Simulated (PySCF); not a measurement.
# Run report: C4H9CuS, excited-state calculation

System: C4H9CuS (Cu(THT)H).
Method: TDDFT CAM-B3LYP/def2-SVPD, vertical, gas phase, core orbitals frozen in the response (PySCF 2.14.0).

The geometry comes from this level: PBE0-D3(BJ)/def2-SVP. It belongs to a series of runs on one base structure; here: anion: Cl to H.

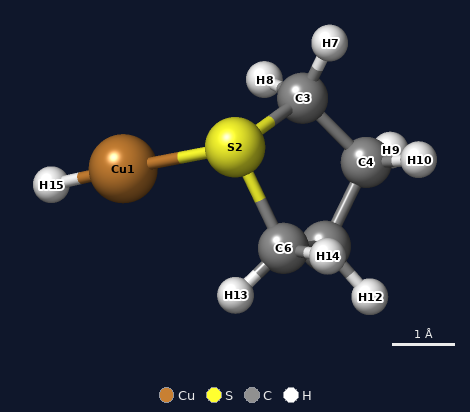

The input geometry (ball-and-stick view, seen at a tilt; atoms are numbered from 1 in the order of the input). Sticks mark near contacts.

Input:
```
{"job": {"kind": "uv", "xc": "CAM-B3LYP", "basis": "def2-SVPD", "ip": false, "nstates": 15}, "charge": 0, "multiplicity": 1}
Cu     0.416342     1.467078    -2.201899
S      0.454247     1.526602     0.057763
C      1.401990    -0.025593     0.382746
C      0.389328    -1.051871     0.879984
C     -0.941187    -0.749682     0.201749
C     -1.173955     0.740182     0.381502
H      2.189590     0.195119     1.116053
H      1.876764    -0.332545    -0.559235
H      0.740664    -2.074433     0.672984
H      0.274037    -0.961491     1.972643
H     -0.880835    -0.981757    -0.875077
H     -1.768871    -1.336601     0.629467
H     -1.906080     1.165304    -0.318072
H     -1.477257     0.989927     1.409684
H      0.372442     1.353641    -3.706301
```

The first line tells a small driver script what to run in PySCF; the rest is the geometry in Å.

Run on 1 CPU thread, shared host.

Launch command:
```bash
OMP_NUM_THREADS=1 python <driver script> task.json out
```

Output:
```
coarse grid: 56728 points
cycle   1  E = -2195.8534462005  dE =  4.972e-01  |g| = 1.446e+00  |ddm| = 5.974e+00
cycle   2  E = -2195.5111922751  dE =  3.423e-01  |g| = 1.942e+00  |ddm| = 5.622e+00
cycle   3  E = -2196.1123066866  dE = -6.011e-01  |g| = 1.876e-01  |ddm| = 3.954e+00
cycle   4  E = -2196.1170166577  dE = -4.710e-03  |g| = 3.484e-02  |ddm| = 3.494e-01
cycle   5  E = -2196.1173109277  dE = -2.943e-04  |g| = 7.941e-03  |ddm| = 7.299e-02
cycle   6  E = -2196.1173292598  dE = -1.833e-05  |g| = 2.780e-03  |ddm| = 1.802e-02
cycle   7  E = -2196.1173313563  dE = -2.097e-06  |g| = 1.388e-03  |ddm| = 8.090e-03
final grid: 117968 points
cycle   8  E = -2196.1173135093  dE =  3.904e-07  |g| = 2.480e-03  |ddm| = 8.439e-03
cycle   9  E = -2196.1173106659  dE =  2.843e-06  |g| = 5.266e-03  |ddm| = 1.294e-02
cycle  10  E = -2196.1173144124  dE = -3.747e-06  |g| = 3.225e-04  |ddm| = 8.949e-03
cycle  11  E = -2196.1173144388  dE = -2.642e-08  |g| = 3.531e-05  |ddm| = 5.852e-04
cycle  12  E = -2196.1173144401  dE = -1.236e-09  |g| = 1.960e-05  |ddm| = 2.232e-04
cycle  13  E = -2196.1173144402  dE = -1.719e-10  |g| = 2.570e-06  |ddm| = 6.791e-05
```

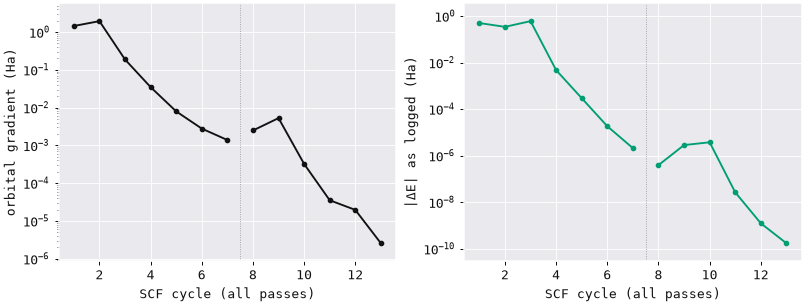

Convergence of the self-consistent field: orbital gradient and size of the energy change against the SCF cycle. The dotted line marks the change from a coarse to the final integration grid. The first 7 cycles use a coarse grid, the final grid takes over at cycle 8, and the field converges after 13 cycles in all.

```
converged SCF energy = -2196.1173144402

Static polarisability (au): isotropic 94.118, principal 85.698 90.516 106.140

Singlet excitations
state   eV       nm        f      main configurations
  1   4.5912    270.0   0.06085   H->L 0.82
  2   5.0376    246.1   0.09179   H->L+2 0.46, H->L+1 0.25, H-2->L 0.10
  3   5.2417    236.5   0.00631   H-1->L 0.71, H-5->L 0.11
  4   5.3006    233.9   0.00325   H-2->L 0.30, H-3->L 0.20, H->L+1 0.13
  5   5.3140    233.3   0.00511   H-3->L 0.58, H->L+1 0.11
  6   5.3656    231.1   0.02918   H-2->L 0.34, H-4->L 0.20, H->L+2 0.19
  7   5.5861    222.0   0.01148   H-4->L 0.29, H-5->L 0.21
  8   5.6122    220.9   0.01157   H-5->L 0.43, H-4->L 0.09
  9   5.7193    216.8   0.00094   H-2->L+2 0.45, H-2->L+1 0.19
 10   5.7682    214.9   0.02472   H-3->L+2 0.45, H-3->L+1 0.20
 11   5.8483    212.0   0.00170   H-4->L+2 0.49, H-4->L+1 0.20
 12   5.9438    208.6   0.09798   H-1->L+2 0.20, H-5->L+1 0.12, H-4->L 0.10
 13   6.0182    206.0   0.00113   H-1->L+2 0.10, H-1->L+1 0.10, H-2->L+1 0.10
 14   6.0287    205.7   0.00106   H-3->L+1 0.26, H-3->L+3 0.23, H-3->L+2 0.15
 15   6.0315    205.6   0.00152   H-2->L+1 0.18, H-2->L+3 0.14, H-2->L+2 0.09

Triplet excitations (Tamm-Dancoff, eV): 4.1148 4.4380 4.6809 5.0116
```

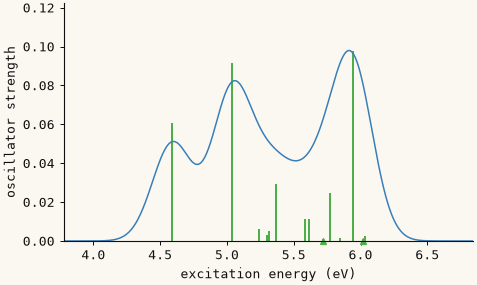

Computed excitations as sticks (degenerate states added up, dark ones marked on the axis), with a Gaussian envelope of 0.35 eV full width at half maximum, scaled to the tallest. Of the 15 states the lowest lies at 4.59 eV (f = 0.061); the strongest line is at 5.94 eV, or 209 nm (f = 0.098).

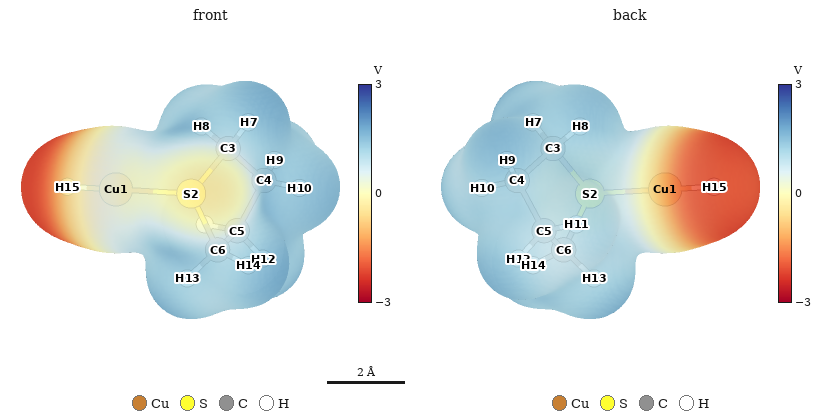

The electrostatic potential painted on the density surface at 0.004 e/bohr³, seen face on and from behind; the colour scale runs from red (negative) to blue (positive).

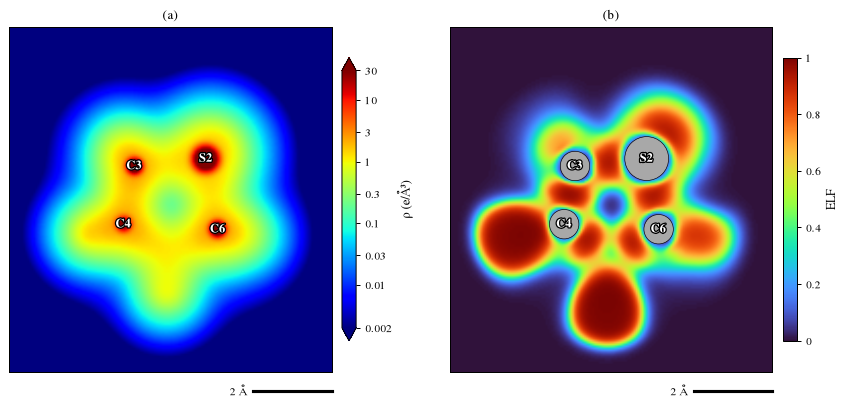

(a) total electron density; (b) electron localisation function on the plane of atoms C3, S2 and C6. Grey discs, where drawn, cover atomic cores. Atoms in the plane: S and C. C–S (1.84 Å): ρ at the midpoint is about 1.2 e/Å³; the ELF peaks at about 0.95 between the atoms, which marks a covalent bond.

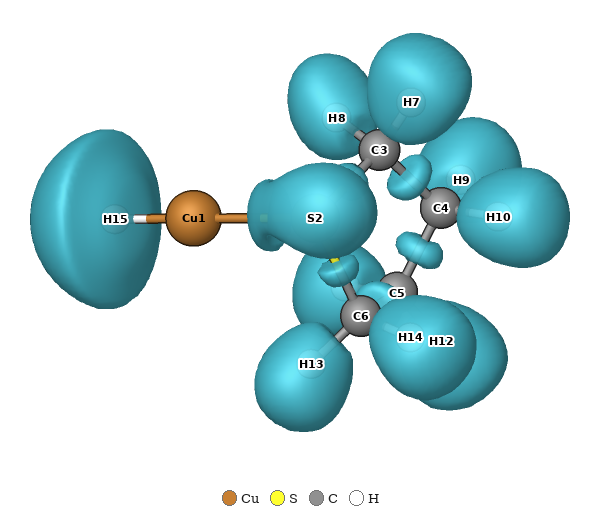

Isosurface of the electron localisation function at 0.85 (cyan), seen face on. Only the valence region is drawn (cores and ρ < 0.01 e/Å³ removed). C–S (1.84 Å): the ELF peaks at about 0.95 between the atoms (a covalent bond).

Summary:

- outcome: converged
- total energy: −2196.117314 hartree
- HOMO: −7.16 eV
- LUMO: 0.39 eV
- dipole moment: 6.45 D
- mean polarisability: 94.12 a.u.
- lowest singlet excitation: 4.59 eV
- wall time: 90 s
- peak memory: 1.1 GiB

Hardware used: one thread of Arm Neoverse V1. The machine was shared with other jobs.
